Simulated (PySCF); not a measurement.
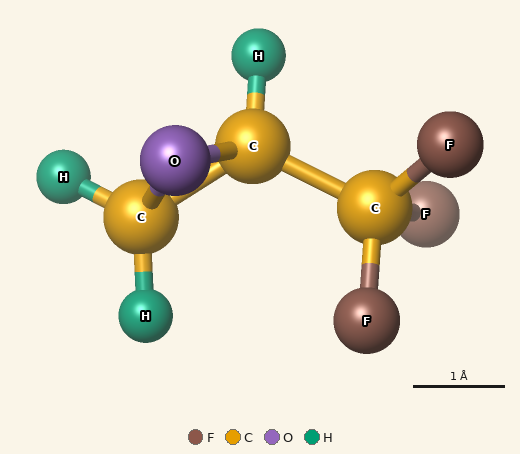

The structure (ball-and-stick view, seen on its broad side).

**Run report: C3H3F3O, frequency calculation**

System: C3H3F3O (1,1,1-trifluoro-2,3-epoxypropane).
Method: B3LYP/pcSseg-1 (PySCF 2.14.0).

The run did not end well. The input sets isotopic masses.

## Input file
```
{"job": {"xc": "B3LYP", "basis": "pcSseg-1", "grid": 2, "temperatures": [200, 298.15], "delta": 0.8, "hess_step": 0.02, "kind": "vib", "mass_numbers": [19, 12, 19, 19, 12, 12, 16, 1, 1, 1]}, "charge": 0, "multiplicity": 1}
F      1.404778     1.774305    -0.371199
C      0.209513     1.187760    -0.169286
F     -0.463795     1.940199     0.729554
F     -0.466781     1.226425    -1.329863
C      0.373231    -0.216717     0.359524
C     -0.563474    -1.280193    -0.013807
O      0.743124    -1.195349    -0.592283
H      0.899380    -0.248823     1.314662
H     -1.384537    -1.059480    -0.694014
H     -0.715909    -2.109509     0.676600
```

The first line tells a small driver script what to run in PySCF; the rest is the geometry in Å.

Hardware: 1 CPU thread, shared host.

Launched with:
```bash
OMP_NUM_THREADS=1 python <driver script> task.json out
```

## Outcome

```csv
quantity,value
outcome,stopped at the time limit
wall time,8.6 min
peak memory,0.69 GiB
```

The run was cut off by its time limit, so the output is incomplete.

Hardware: one thread of Arm Neoverse V2. The machine was shared with other jobs.
